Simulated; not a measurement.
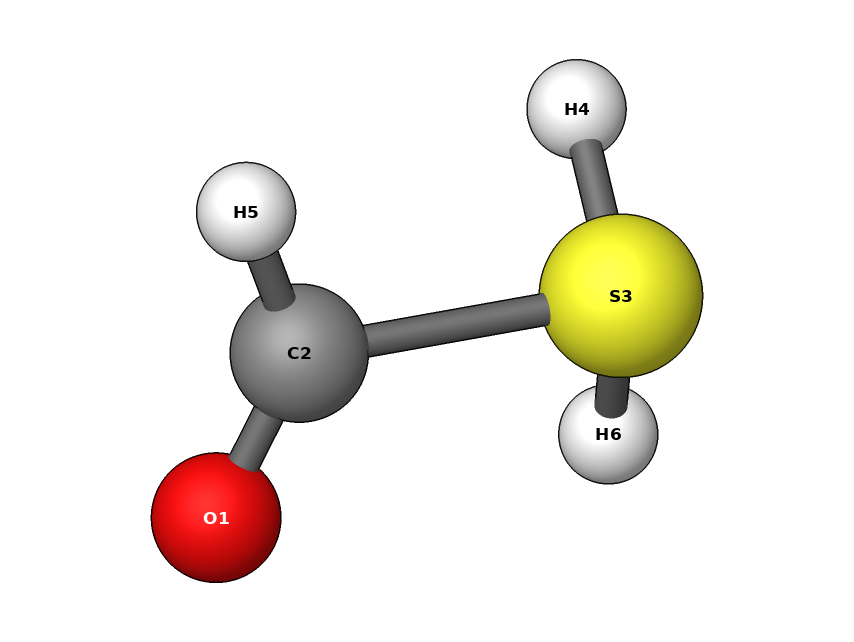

The questions are on Mulliken charges. State: charge +1, singlet. The geometry was computed by an optimisation with PBE0-D4/def2-TZVP. No frequency run is at hand to confirm it as a minimum. Method: RKS PBE0-D4/def2-TZVP.

List the Mulliken charges.

```
atom  value (e)
  O1      −0.01
  C2       0.14
  S3       0.09
  H4       0.26
  H5       0.24
  H6       0.27
```

Mulliken values depend strongly on the basis set and can even reverse the polarity of a bond.

Cost: the PBE0-D4/def2-TZVP run behind this (6 atoms in its input) needed 22 s on 2 threads of Arm Neoverse V1. The host was shared with other jobs. The program was a development build.
